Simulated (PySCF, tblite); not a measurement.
# C4H10ClGeN: geometry, infrared bands and NMR shifts

Aim: predict the infrared bands and NMR shifts of C4H10ClGeN (`C[N](C)[GeH2]/[CH]=C\Cl`).

Programs: tblite 0.8.0 and PySCF 2.14.0, with density-fitted response routines of our own. Each step states its level of theory. These are calculated values for one molecule in the gas phase, unless marked as measured. Atoms count from 0, in the outputs and in this text.

## Step 1: Starting geometry

17 atoms, charge 0, multiplicity 1; geometry from: force field or distance geometry start.

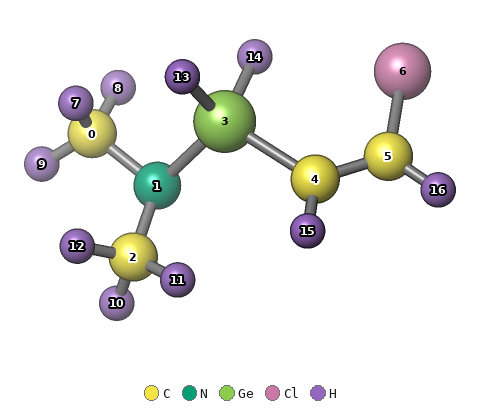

The starting geometry (carbon yellow, nitrogen teal, germanium green, chlorine pink, hydrogen purple), atoms numbered.

## Step 2: Optimising the geometry with GFN2-xTB

What the job is given:

```
{"job": {"kind": "relax", "xc": "GFN2-xTB", "basis": "xTB"}, "charge": 0, "multiplicity": 1}
C     -1.973800     0.993700    -0.526600
N     -1.018100    -0.087000    -0.540700
C     -1.471400    -1.272600     0.177000
Ge     0.509100     0.676900     0.234800
C      1.936600    -0.604600     0.448900
C      3.118600    -0.406300    -0.132800
Cl     3.385200     1.062000    -1.094100
H     -1.917500     1.442800     0.511100
H     -1.555800     1.746300    -1.217000
H     -2.989200     0.680200    -0.790400
H     -2.059400    -1.913400    -0.533300
H     -0.667800    -1.851400     0.654100
H     -2.208300    -0.989500     0.973900
H      0.229600     1.424700     1.546300
H      0.978300     1.759800    -0.769200
H      1.792600    -1.504200     1.038400
H      3.904500    -1.145300     0.009500
```

Launch:

```
$ OMP_NUM_THREADS=1 python probes_run.py task.json out
```

One launch serves the whole session: the jobs run in the order shown.

Standard output:

```text
step      E/eV     max force
  0    -625.65864    1.650
  1    -625.81198    1.253
  2    -625.93451    0.809
  3    -625.98620    0.599
  4    -626.03673    0.467
  5    -626.06576    0.542
  6    -626.09769    0.493
  7    -626.13066    0.534
  8    -626.15975    0.446
  9    -626.17999    0.347
 10    -626.19462    0.312
 11    -626.20800    0.288
 12    -626.22079    0.308
 13    -626.23071    0.256
 14    -626.23851    0.219
 15    -626.24611    0.226
 16    -626.25480    0.270
 17    -626.26463    0.256
 18    -626.27307    0.199
 19    -626.27915    0.199
 20    -626.28391    0.163
 21    -626.28732    0.150
 22    -626.29013    0.155
 23    -626.29281    0.140
 24    -626.29539    0.141
 25    -626.29804    0.155
 26    -626.30087    0.185
 27    -626.30373    0.172
 28    -626.30649    0.115
 29    -626.30919    0.116
 30    -626.31207    0.172
 31    -626.31564    0.230
 32    -626.31957    0.205
 33    -626.32274    0.137
 34    -626.32508    0.130
 35    -626.32738    0.180
 36    -626.32981    0.198
 37    -626.33185    0.139
 38    -626.33303    0.121
 39    -626.33421    0.097
 40    -626.33549    0.116
 41    -626.33756    0.129
 42    -626.33889    0.086
 43    -626.33976    0.068
 44    -626.34035    0.058
 45    -626.34101    0.067
 46    -626.34167    0.053
 47    -626.34220    0.055
 48    -626.34255    0.050
 49    -626.34286    0.054
 50    -626.34319    0.054
 51    -626.34349    0.032
 52    -626.34371    0.043
 53    -626.34391    0.043
 54    -626.34417    0.062
 55    -626.34445    0.061
 56    -626.34467    0.034
 57    -626.34481    0.027
 58    -626.34492    0.027
 59    -626.34508    0.042
 60    -626.34527    0.043
 61    -626.34545    0.037
 62    -626.34562    0.041
 63    -626.34583    0.042
 64    -626.34614    0.068
 65    -626.34653    0.076
 66    -626.34694    0.056
 67    -626.34730    0.045
 68    -626.34765    0.055
 69    -626.34819    0.097
 70    -626.34928    0.156
 71    -626.35149    0.225
 72    -626.35463    0.248
 73    -626.35932    0.223
 74    -626.36077    0.343
 75    -626.36646    0.270
 76    -626.37070    0.131
 77    -626.37414    0.187
 78    -626.37874    0.308
 79    -626.38403    0.214
 80    -626.38913    0.175
 81    -626.39337    0.111
 82    -626.39542    0.137
 83    -626.39714    0.190
 84    -626.39903    0.103
 85    -626.40144    0.074
 86    -626.40280    0.090
 87    -626.40407    0.077
 88    -626.40507    0.083
 89    -626.40594    0.082
 90    -626.40678    0.076
 91    -626.40784    0.090
 92    -626.40907    0.089
 93    -626.41027    0.078
 94    -626.41127    0.087
 95    -626.41226    0.087
 96    -626.41367    0.086
 97    -626.41583    0.109
 98    -626.41811    0.109
 99    -626.41993    0.087
100    -626.42140    0.117
101    -626.42308    0.097
102    -626.42528    0.150
103    -626.42863    0.096
104    -626.43008    0.129
105    -626.43120    0.053
106    -626.43183    0.060
107    -626.43230    0.034
108    -626.43256    0.035
109    -626.43288    0.033
110    -626.43312    0.032
111    -626.43331    0.041
112    -626.43355    0.038
113    -626.43399    0.043
114    -626.43462    0.043
115    -626.43528    0.040
116    -626.43571    0.042
117    -626.43594    0.038
118    -626.43609    0.034
119    -626.43623    0.025
120    -626.43638    0.018
121    -626.43646    0.019
122    -626.43653    0.018
123    -626.43658    0.014
124    -626.43662    0.012
125    -626.43665    0.012
126    -626.43668    0.012
127    -626.43670    0.010
128    -626.43672    0.011
129    -626.43674    0.015
130    -626.43677    0.014
131    -626.43679    0.011
132    -626.43682    0.012
133    -626.43684    0.015
134    -626.43688    0.021
135    -626.43693    0.025
136    -626.43699    0.023
137    -626.43705    0.017
138    -626.43711    0.017
139    -626.43717    0.020
140    -626.43724    0.018
141    -626.43729    0.013
142    -626.43733    0.014
143    -626.43735    0.010
144    -626.43738    0.012
145    -626.43741    0.013
146    -626.43744    0.014
147    -626.43749    0.015
148    -626.43753    0.014
149    -626.43757    0.014
150    -626.43761    0.014
151    -626.43764    0.013
152    -626.43767    0.011
153    -626.43769    0.010
154    -626.43771    0.010
155    -626.43772    0.009
```

Hardware: 1 thread of Arm Neoverse V2, shared host.

Relaxation path: (not every step is listed)

```
step  energy from step 0 (eV)  largest force (eV/Å)
   0                   0.0000                1.6497
   1                  -0.1533                1.2526
   2                  -0.2759                0.8089
   3                  -0.3276                0.5994
   4                  -0.3781                0.4671
   5                  -0.4071                0.5420
   6                  -0.4390                0.4928
   7                  -0.4720                0.5336
   8                  -0.5011                0.4456
  22                  -0.6315                0.1554
  36                  -0.6712                0.1976
  50                  -0.6846                0.0544
  64                  -0.6875                0.0679
  78                  -0.7201                0.3085
  92                  -0.7504                0.0888
 106                  -0.7732                0.0595
 120                  -0.7777                0.0179
 134                  -0.7782                0.0207
 148                  -0.7789                0.0144
 150                  -0.7790                0.0145
 151                  -0.7790                0.0133
 152                  -0.7790                0.0110
 153                  -0.7790                0.0105
 154                  -0.7791                0.0097
 155                  -0.7791                0.0088
```

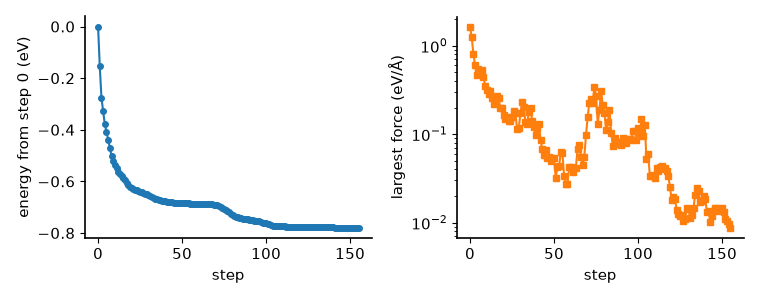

Energy and largest force along the relaxation.

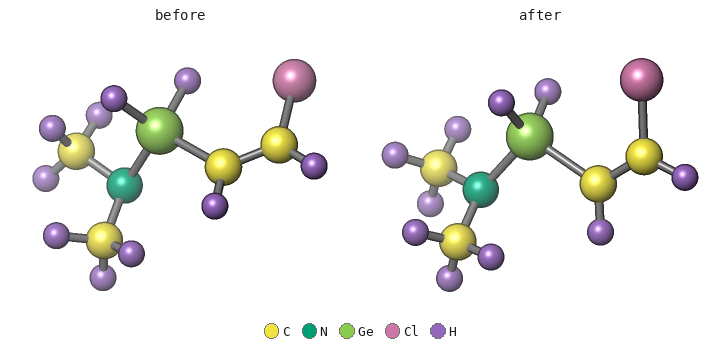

The geometry before (left) and after (right).

Close pairs (by a distance rule), those that changed most:

```
   bond  before (Å)  after (Å)  change (Å)
 C5–Cl6       1.775      1.713      -0.062
Ge3–H14       1.549      1.501      -0.049
 N1–Ge3       1.875      1.829      -0.046
  C0–H7       1.132      1.098      -0.034
 C2–H10       1.123      1.094      -0.029
 Ge3–C4       1.930      1.955      +0.025
 C2–H12       1.122      1.098      -0.024
Ge3–H13       1.535      1.520      -0.015
```

The end geometry stands in the next job.

## Step 3: Infrared spectrum with GFN2-xTB

What the job is given:

```
{"job": {"kind": "ir", "xc": "GFN2-xTB", "basis": "xTB"}, "charge": 0, "multiplicity": 1}
C     -2.109429     0.885715    -0.653439
N     -1.018752     0.035231    -0.234979
C     -1.484693    -1.084157     0.552257
Ge     0.626622     0.756149     0.109180
C      1.900724    -0.712503    -0.094402
C      3.196044    -0.467987    -0.016404
Cl     3.723116     1.131107     0.296953
H     -2.668126     1.303578     0.194222
H     -1.716879     1.709137    -1.248598
H     -2.807873     0.310358    -1.267928
H     -2.179856    -1.687080    -0.039554
H     -0.638611    -1.707392     0.839629
H     -2.005321    -0.765995     1.465328
H      0.800280     1.401123     1.475095
H      0.804088     1.809001    -0.945675
H      1.575743    -1.719734    -0.308540
H      3.995924    -1.184522    -0.133057
```

Standard output:

```text
mode    cm-1     km/mol
  1      46.8      0.27
  2      59.9      1.09
  3      82.9      1.20
  4     125.1      1.36
  5     180.8      6.16
  6     226.4      0.13
  7     251.1      0.71
  8     280.7      4.69
  9     291.3      5.02
 10     328.9     12.94
 11     443.2      5.67
 12     469.3     89.60
 13     531.7     50.81
 14     607.5    107.80
 15     636.3     17.54
 16     690.6    226.35
 17     732.7     65.43
 18     759.5     67.72
 19     820.0    146.02
 20     871.0      0.57
 21     982.9     83.55
 22    1054.2      0.48
 23    1093.0      1.37
 24    1108.7      7.70
 25    1132.0      5.33
 26    1195.1     41.42
 27    1225.9     21.16
 28    1244.8     19.17
 29    1417.4      0.55
 30    1425.7      2.74
 31    1475.0      1.15
 32    1482.2      4.59
 33    1504.4      8.21
 34    1511.4      0.98
 35    1627.0     86.38
 36    1828.3    344.89
 37    1996.8    325.79
 38    2871.2     60.17
 39    2874.4    102.02
 40    2941.8     20.19
 41    2945.9    131.76
 42    2997.9     43.54
 43    3001.2     32.36
 44    3046.4      4.96
 45    3062.9     21.70
```

Hardware: 1 thread of Arm Neoverse V2, shared host.

Which atoms move in the most intense modes:

```
cm⁻¹  km/mol                        atoms
 469    89.6  H13 36 %, H14 29 %, C4 12 %
 608   107.8  C4 50 %, H13 16 %, Cl6 11 %
 691   226.3           H14 59 %, H13 24 %
 820   146.0           H14 55 %, H13 42 %
1828   344.9                     H13 97 %
1997   325.8                     H14 97 %
2874   102.0                      H7 87 %
2946   131.8            H9 67 %, H10 21 %
```

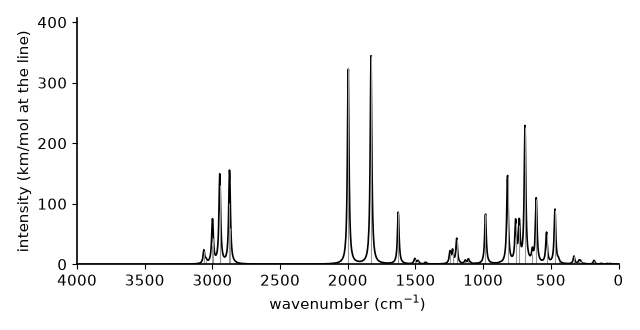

The infrared spectrum from these modes, unscaled. Lines are broadened to a width of 14 cm⁻¹ (Lorentzian).

## Step 4: NMR shieldings: PBE0/pcSseg-1

The job, as its differences from that of step 3:

```diff
@@ -1,2 +1,2 @@
-{"job": {"kind": "ir", "xc": "GFN2-xTB", "basis": "xTB"}, "charge": 0, "multiplicity": 1}
+{"job": {"kind": "nmr", "xc": "PBE0", "basis": "pcSseg-1"}, "charge": 0, "multiplicity": 1}
 C     -2.109429     0.885715    -0.653439
```

With the program's defaults for keys left out, this is: GIAO PBE0/pcSseg-1 NMR shielding, non-relativistic, gas phase.

Standard output:

```text
coarse grid: 64296 points
cycle   1  E = -2749.3417354048  dE =  4.747e-02  |g| = 9.314e-01  |ddm| = 3.778e+00
cycle   2  E = -2749.2842085399  dE =  5.753e-02  |g| = 1.028e+00  |ddm| = 1.149e+00
cycle   3  E = -2749.4152063056  dE = -1.310e-01  |g| = 1.852e-01  |ddm| = 8.082e-01
cycle   4  E = -2749.4222931504  dE = -7.087e-03  |g| = 7.116e-02  |ddm| = 2.058e-01
cycle   5  E = -2749.4232339541  dE = -9.408e-04  |g| = 1.142e-02  |ddm| = 6.232e-02
cycle   6  E = -2749.4232595452  dE = -2.559e-05  |g| = 5.174e-03  |ddm| = 1.345e-02
cycle   7  E = -2749.4232653717  dE = -5.827e-06  |g| = 1.041e-03  |ddm| = 4.551e-03
final grid: 134328 points
cycle   8  E = -2749.4233013336  dE =  1.368e-07  |g| = 1.396e-03  |ddm| = 3.235e-03
cycle   9  E = -2749.4233005928  dE =  7.407e-07  |g| = 2.233e-03  |ddm| = 3.067e-03
cycle  10  E = -2749.4233017840  dE = -1.191e-06  |g| = 2.254e-04  |ddm| = 1.860e-03
cycle  11  E = -2749.4233017955  dE = -1.153e-08  |g| = 3.933e-05  |ddm| = 2.290e-04
cycle  12  E = -2749.4233017958  dE = -2.938e-10  |g| = 8.216e-06  |ddm| = 3.386e-05
converged SCF energy = -2749.4233017958

GIAO shielding tensors (ppm)
atom      isotropic    diamagn.    paramagn.     s11        s22        s33       span
  0 C      142.045     243.729    -101.685    118.517    121.981    185.637     67.120
  1 N      250.100     329.235     -79.135    214.124    266.723    269.452     55.328
  2 C      143.896     245.810    -101.914    119.093    127.554    185.041     65.948
  3 Ge    1411.182    2755.851   -1344.669   1322.098   1329.625   1581.823    259.724
  4 C       48.293     258.093    -209.800    -61.998     61.285    145.592    207.591
  5 C       41.126     251.713    -210.587    -79.015     83.857    118.537    197.552
  6 Cl     696.924    1147.097    -450.173    492.850    667.075    930.847    437.998
  7 H       29.227      28.772       0.455     24.522     26.818     36.342     11.820
  8 H       28.829      29.720      -0.891     23.584     27.416     35.487     11.903
  9 H       29.055      28.916       0.140     24.331     26.334     36.502     12.171
 10 H       29.129      30.013      -0.884     24.809     26.091     36.487     11.678
 11 H       28.905      31.755      -2.850     23.069     28.649     34.997     11.928
 12 H       29.272      29.898      -0.626     24.789     26.821     36.207     11.419
 13 H       26.328      29.224      -2.896     18.861     23.363     36.760     17.899
 14 H       26.941      30.012      -3.071     19.438     24.214     37.172     17.734
 15 H       25.383      32.920      -7.536     23.393     24.208     28.549      5.157
 16 H       24.915      28.035      -3.121     20.516     25.901     28.327      7.812
```

It took 65 s on 1 thread of Arm Neoverse V2, shared host; peak memory 0.85 GiB.

Shifts follow as δ = σ(reference) − σ, with reference shieldings (ppm) from runs at the same level and on the same kind of geometry: 1H TMS 31.72, 13C TMS 186.9, 15N NH3 267.7, 73Ge GeMe4 1331, 35Cl HCl 950. The references are single molecules in the gas phase, so shifts against H2O, NH3, PH3, H3PO4 or CFCl3 are not on the usual liquid scales and can be off by tens of ppm. Atoms listed in one row are averaged.

```
                    atoms                              environment  σ (ppm)  δ (ppm)
                       C5                                alkene CH     41.1    145.8
                       C4                                alkene CH     48.3    138.6
                   C0, C2                methyl carbon bonded to N    143.0     44.0
                      H16                 hydrogen on an alkene CH    24.91     6.80
                      H15                 hydrogen on an alkene CH    25.38     6.33
                 H13, H14   hydrogen on a germanium bonded to C, N    26.63     5.08
H7, H8, H9, H10, H11, H12  hydrogen on a methyl carbon bonded to N    29.07     2.65
                       N1               nitrogen bonded to 2 C, Ge    250.1     17.6
                      Ge3            germanium bonded to C, N, 2 H     1411      -80
                      Cl6                     chlorine bonded to C      697      253
```

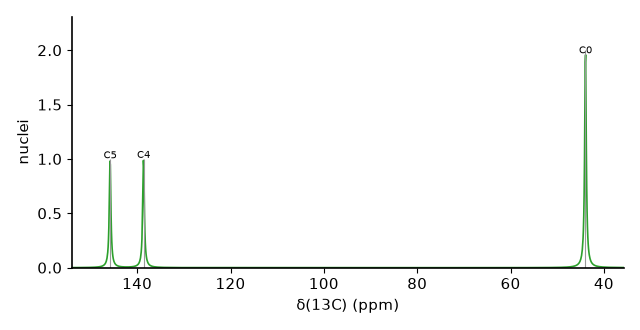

13C lines at the computed shifts, without couplings. Lines are broadened to a width of 0.41 ppm (Lorentzian).

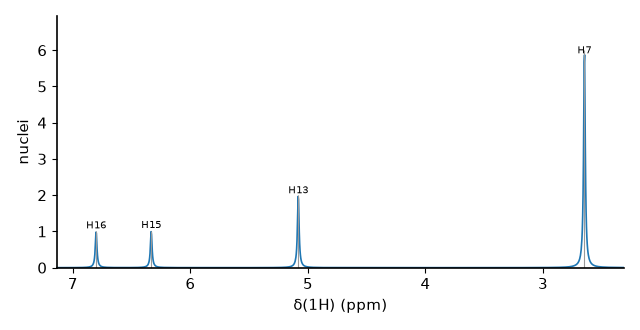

1H lines at the computed shifts, without couplings. Lines are broadened to a width of 0.02 ppm (Lorentzian).

The run also stored atomic charges by several schemes (e):

```
 atoms  Mulliken    IAO  Hirshfeld  ESP fit
C0, C2     -0.06  -0.30      -0.08    -0.42
    N1     -0.86  -0.47      -0.18    -0.25
   Ge3      0.72   0.74       0.35     0.56
    C4     -0.45  -0.41      -0.15    -0.37
    C5     -0.04  -0.15      -0.03    -0.13
   Cl6     -0.11  -0.01       0.00    -0.07
```

Hirshfeld charges:

C0 -0.08; N1 -0.18; C2 -0.08; Ge3 0.35; C4 -0.15; C5 -0.03; Cl6 0.00; H7 0.03; H8 0.04; H9 0.04; H10 0.04; H11 0.04; H12 0.03; H13 -0.08; H14 -0.07; H15 0.05; H16 0.06

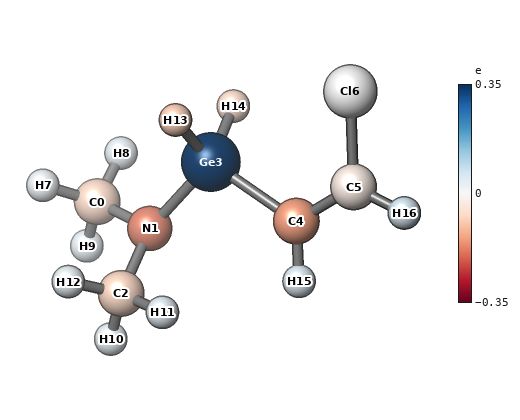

Hirshfeld charges, as colours on the atoms.

Mayer bond orders: C0–N1 0.97, N1–C2 0.96, N1–Ge3 0.84, Ge3–C4 0.84, C4–C5 1.85, C5–Cl6 1.01.

Orbitals, density, ELF and potential are computed afterwards from the orbital file.

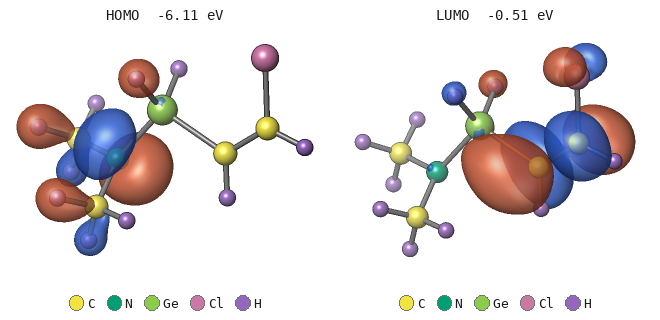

Frontier orbitals at PBE0/pcSseg-1; each surface holds 70 % of the orbital's density, blue and red mark the sign.

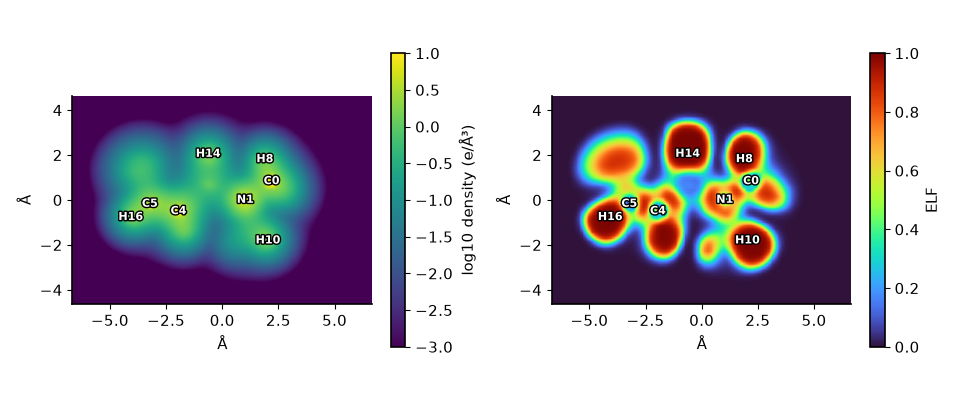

Density (left) and ELF (right) in a plane through or near 8 of the atoms.

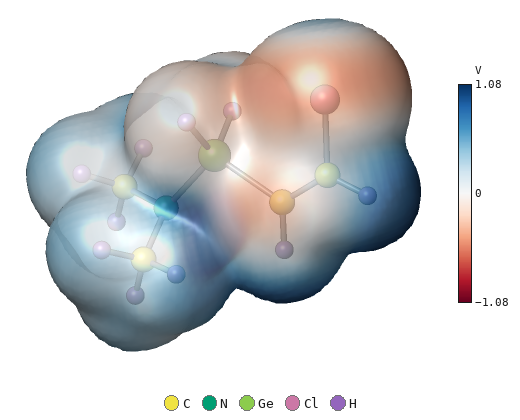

The potential that a unit positive charge feels on the 0.002 e/bohr³ surface, from -1.00 V near N1 to 1.08 V near H16.

## Step 5: What came out

| quantity | value |
| --- | --- |
| strongest single infrared mode (GFN2-xTB) | 1828 cm⁻¹, 345 km/mol |
| zero-point energy (GFN2-xTB) | 79.3 kcal/mol |
| 13C shifts against TMS (PBE0/pcSseg-1, means over atoms taken as alike) | 145.8, 138.6, 44.0 ppm |
| 1H shifts against TMS (PBE0/pcSseg-1, means over atoms taken as alike) | 6.80, 6.33, 5.08, 2.65 ppm |
| 15N shifts against NH3 (PBE0/pcSseg-1) | 17.6 ppm |
| 73Ge shifts against GeMe4 (PBE0/pcSseg-1) | -80 ppm |
| 35Cl shifts against HCl (PBE0/pcSseg-1) | 253 ppm |
| surface potential, least and greatest | -1.00 V and 1.08 V |

In words: Relaxing lowered the energy by 0.779 eV in 155 steps; the close pair that moved most is C5–Cl6, from 1.775 to 1.713 Å. All 45 modes are real, so the xTB geometry is a minimum. The strongest single mode, at 1828 cm⁻¹, moves mainly H13. Unscaled tight-binding wavenumbers are off by several per cent, some by more. Its intensities can rank the bands wrongly. At PBE0/pcSseg-1: The largest span, 438 ppm, is at Cl6, where the paramagnetic term is -450 ppm. At PBE0/pcSseg-1, counted by nearest atom on the grid, the HOMO lies on N1 63 %; H7, H12, H13 about 7 % each, the LUMO on C4, C5 about 31 % each; H15, H16 about 8 % each. Spin-orbit coupling is left out, which matters for shieldings and couplings at and beside the heavy atoms.
